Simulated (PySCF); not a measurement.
**C2H7GeNO (SMILES C=C[O][GeH2][NH2]): density, localisation and related maps**

Input file:

```
{"job": {"kind": "uv", "xc": "PBE0", "basis": "def2-SVPD", "nstates": 8, "ntriplets": 3}, "charge": 0, "multiplicity": 1}
C      1.844828     0.640658    -0.013636
C      1.477363    -0.445245     0.643432
O      0.320531    -1.122832     0.516177
Ge    -1.096274    -0.776501    -0.469999
N     -1.929426     0.642671     0.284800
H      2.800583     1.097394     0.160916
H      1.201117     1.092396    -0.752917
H      2.125899    -0.906585     1.382127
H     -0.674827    -0.623559    -1.921251
H     -1.908041    -2.002824    -0.223627
H     -2.797839     0.950766    -0.125646
H     -1.362716     1.452977     0.493596
```

Command:

```sh
OMP_NUM_THREADS=1 python probes_run.py task.json out
```

Geometry: GFN2-xTB.

These are results of PBE0/def2-SVPD, SCF density, gas phase in PySCF 2.14.0, not measurements.

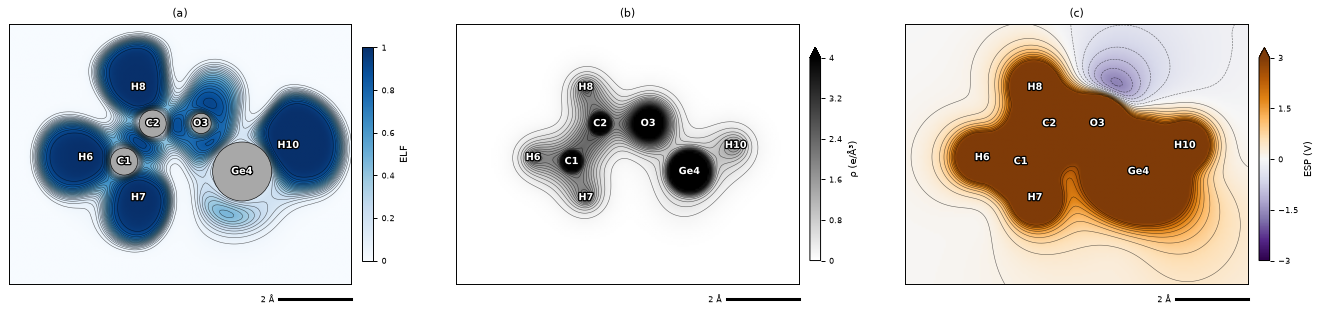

Figure 1. (a) electron localisation function; (b) total electron density; (c) electrostatic potential on the plane of atoms H6, C1 and H7. Grey discs cover the atomic cores in the ELF map.

Question: Read the bonding off the picture.

Answer: The plane passes through C, O, Ge and H nuclei. C–C (1.32 Å): ρ is about 2.4 e/Å³ halfway; the ELF peaks at about 0.95 between the atoms (a short, multiple covalent bond). C–O (1.35 Å): ρ is about 2.4 e/Å³ halfway, with its minimum of 1.9 e/Å³ about 0.5 Å from C; the ELF peaks at about 0.90 between the atoms (a shared but strongly polarised pair). Ge–O (1.76 Å): the density is about 0.97 e/Å³ at the midpoint; the ELF peaks at about 0.85 in the valence shell of O, 0.6 Å from its nucleus, and is about 0.30 at the midpoint. C–H (1.07 Å): the density is about 2 e/Å³ at the midpoint; the ELF climbs to about 1 towards the hydrogen, as it does in any bond to H: a covalent bond by its length. Ge–H (1.49 Å): ρ is about 1.2 e/Å³ halfway; the ELF climbs to about 1 towards the hydrogen. The ELF also peaks beside O3, away from the bonds: lone-pair regions. In this plane, outside the dense part of the molecule, the potential is most negative (−1.6 V) near O3.

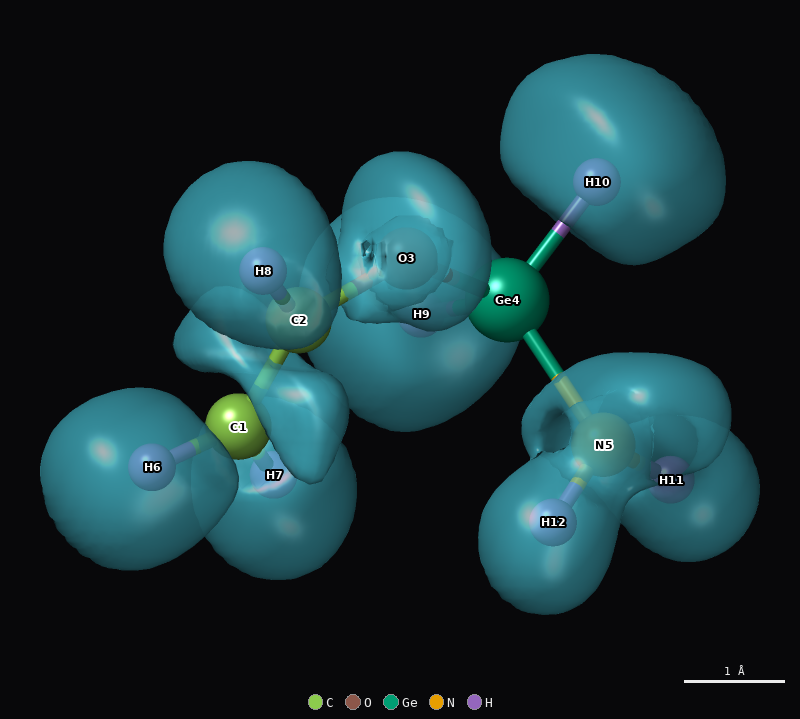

Figure 2. Isosurface of the ELF at 0.75 (cyan), seen at a tilt. Only the valence region is drawn (cores and ρ < 0.01 e/Å³ removed).

Question: Identify the bonds, lone pairs and shells in this picture.

Answer: At this value the surface marks out one region between bonded C–C atoms (shared pairs), five regions around hydrogen nuclei, one region on O in which the atom's valence shell and bonds are merged and one joined region spread over several atoms (H, N), in which their bonds and any lone pairs are merged.

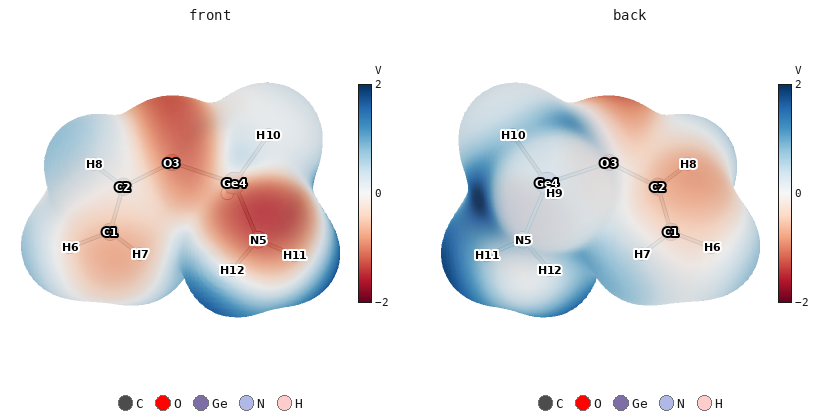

Figure 3. The molecular electrostatic potential painted on the density surface at 0.002 e/bohr³, seen from the front and from behind; red is negative and blue positive.

Question: Where is the surface potential most negative and most positive?

Answer: The most negative region (about −1.4 V) lies over N5, the most positive (about +1.9 V) over Ge4. N5 is a likely acceptor of a hydrogen bond.

Question: What dipole moment does the calculation give?

Answer: Its dipole moment is 1.90 D.

The TDDFT PBE0/def2-SVPD run behind this (12 atoms in its input) took 31 s on one thread of Arm Neoverse V1, with a peak memory of 0.69 GiB. The host was shared with other jobs.
